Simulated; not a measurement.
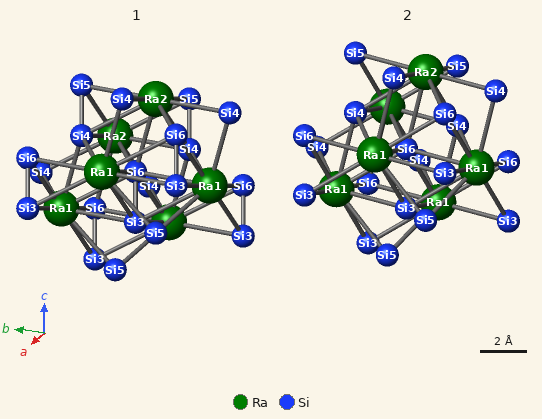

Two geometries of crystalline RaSi2 (built on the ThSi2 type) (coarse preliminary run), drawn at one scale. One is the start of a relaxation, the other its converged end. A ball-and-stick model of the atoms within 5.8 Å of the atom that moves most (axes of the conventional cell (2 times the calculation's cell)), seen from a free direction. Lengths and directions refer to the drawn axes.

Level of theory: DFT PBE, scalar-relativistic, plane waves, PAW. Settings: plane-wave cutoff 600 eV; k-point mesh 6 × 6 × 6; occupations gaussian; smearing width 0.05 eV; no spin polarisation; cell relaxed at fixed volume; force threshold 0.04 eV/Å; at most 40 steps.

**Which geometry has the lower energy?**

Structure 1 is the relaxed one. The largest moves relative to the cell, 0.063 Å, are those of Si3, Si4, Si5 and Si6. Si6 goes along −c. Ra stays in place. The drawn cell changes at constant volume: a = b 4.794 → 5.067 Å (+5.7 %), c 16.670 → 14.926 Å (−10.5 %). Some distances before and after: Si3–Si6 2.784 → 2.366 Å, Ra1–Si3 3.665 → 3.773 Å, Ra1–Si4 3.667 → 3.593 Å. Among the angles between lasting bonds that change: Ra2–Si4–Ra2 135.4° → 143.4°, Ra1–Si4–Ra1 81.6° → 89.7°, Ra1–Si4–Ra2 81.9° → 75.5°. The space group stays I4_1/amd (No. 141). Over 5 accepted moves (7 points after the start) the energy falls by 0.645 eV per cell of the calculation. Largest force component: 0.26 eV/Å at the start, 0.00014 eV/Å at the end. Pressure: −4.55 GPa at the start and −4.03 GPa at the end. The line search rejected the trial step at point 3 of the run. At 1 point the geometry stayed and the basis and grid were re-selected for the new cell (energy shift of less than 0.05 meV per cell of the calculation at most each time). The run took roughly 7 core-minutes on a shared host.
